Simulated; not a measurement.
# Fe2CuN2: a trial structure relaxed

Aim: relax Fe2CuN2 from this start, NaSn2As2 type (R-3m, No. 166), and see where it ends.

Method: DFT PBE, scalar-relativistic, plane waves, PAW.

### Step 1. The system as given

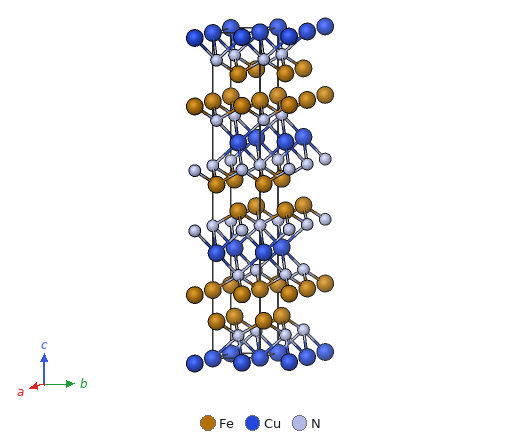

The starting structure, seen slightly off an axis (iron orange, copper blue, nitrogen light blue). 2×2×1 cells are drawn. Atoms on the faces are drawn again on the opposite ones. The cell drawn here is the conventional one.

Structure file:

```cif
data_structure
_symmetry_space_group_name_H-M 'P 1'
_symmetry_Int_Tables_number 1
_cell_length_a 7.1669
_cell_length_b 7.1669
_cell_length_c 7.1669
_cell_angle_alpha 24.395
_cell_angle_beta 24.395
_cell_angle_gamma 24.395
_cell_volume 55.21
loop_
_atom_site_label
_atom_site_type_symbol
_atom_site_fract_x
_atom_site_fract_y
_atom_site_fract_z
_atom_site_occupancy
Fe1 Fe 0.21030 0.21030 0.21030 1
Fe2 Fe 0.78970 0.78970 0.78970 1
Cu1 Cu 0.00000 0.00000 0.00000 1
N1 N 0.40740 0.40740 0.40740 1
N2 N 0.59260 0.59260 0.59260 1
```

### Step 2. Quick check of gap, pressure and forces

File input.yaml:

```yaml
crystal:
  lattice:
    - [1.5142539026, 0.8742548983, 6.9503405768]
    - [-1.5142539026, 0.8742548983, 6.9503405768]
    - [0.0, -1.7485097967, 6.9503405768]
  atoms:
    - { symbol: Fe, position: [0.2103, 0.2103, 0.2103], spin: 4.0 }
    - { symbol: Fe, position: [0.7897, 0.7897, 0.7897], spin: 4.0 }
    - { symbol: Cu, position: [0.0, 0.0, 0.0], spin: 1.0 }
    - { symbol: "N", position: [0.4074, 0.4074, 0.4074] }
    - { symbol: "N", position: [0.5926, 0.5926, 0.5926] }
basis:
  ecutwfc: 420
kpoints:
  mp_grid: { grid: [6, 6, 6] }
hamiltonian:
  xc: pbe
scf:
  occupations: { method: gaussian, width: 0.1 }
  lower_state_search: "off"
output:
  forces: true
  stress: true
  eigenvalues: true
  populations: true
magnetization:
  spin_polarized: true
```

The run is started by

```console
$ dft run input.yaml --threads 1 --pin off --max-ram 2560MiB --backend cpu --events-out ev --progress --plain --runs-dir out
```

Standard output, shortened:

```text
Warning: RAYON_NUM_THREADS=1 ignored (pool sized by the plan → 1); use --threads N
[...]
Pseudopotentials: kind: paw
Pseudopotential: Fe, paw, valence charge 16, recommended cutoff 420 eV (normal), Fe.paw
Pseudopotential: Cu, paw, valence charge 19, recommended cutoff 420 eV (normal), Cu.paw
Pseudopotential: N, paw, valence charge 5, recommended cutoff 420 eV (normal), N.paw
Functional definition: PBE
[...]
Crystal: 5 atoms, lattice volume = 55.207 Å³
Basis set: ecut = 420 eV, 1055 PW (Γ), FFT grids on a1−a3, a2−a3, a3, exchange–correlation on 48×48×96 points (8 copies of the dense FFT grid, shifted against one another)
Bands: 42, of which v1, the nominal top of the filled ones, is band 31 counted from 1 (30 counted from 0)
[...]
  atom   1  Fe     0.00000000    -0.00000000     2.29777520
  atom   2  Fe     0.00000000     0.00000000    -2.29777520
  atom   3  Cu    -0.00000000     0.00000000     0.00000000
  atom   4  N      0.00000000    -0.00000000     0.66738568
  atom   5  N      0.00000000     0.00000000    -0.66738568
[...]
--- Stress (GPa, compression-positive) ---
      -22.432158       0.000000       0.000000
        0.000000     -22.432158      -0.000000
        0.000000      -0.000000     -13.056306
  P = ⅓ Tr σ = -19.3069 GPa (-193.069 kbar)
--- Band table (eV; the first three rows and the last of 64) ---
[...]
--- Löwdin populations: 5 sites ---
  site symbol       q [e]    m [muB]
     0     Fe     15.3019     2.3813
     1     Fe     15.3019     2.3813
     2     Cu     18.1597    -0.0830
     3      N      5.9057    -0.0622
     4      N      5.9057    -0.0622
  spilling = 0.006971 (of n_electrons = 61.000000)
```

Wall time 19 s (1 thread of Arm Neoverse V1, shared host); peak memory 0.41 GiB.

Site by site:

```
atom  moment in the atom's sphere (μB)  Löwdin electrons
 Fe1                              2.25             15.30
 Fe2                              2.25             15.30
 Cu3                             -0.12             18.16
  N4                             -0.08              5.91
  N5                             -0.08              5.91
```

The Löwdin counts miss 0.43 of the 61 electrons, which the atomic orbitals do not span, so they are no charges.

The probe gives pressure -19.3 GPa, largest force 2.30 eV/Å, gap on this mesh none (metal). Stress or forces are large, so a loose relaxation on a coarse mesh comes first.

[end of part 1 of 3]
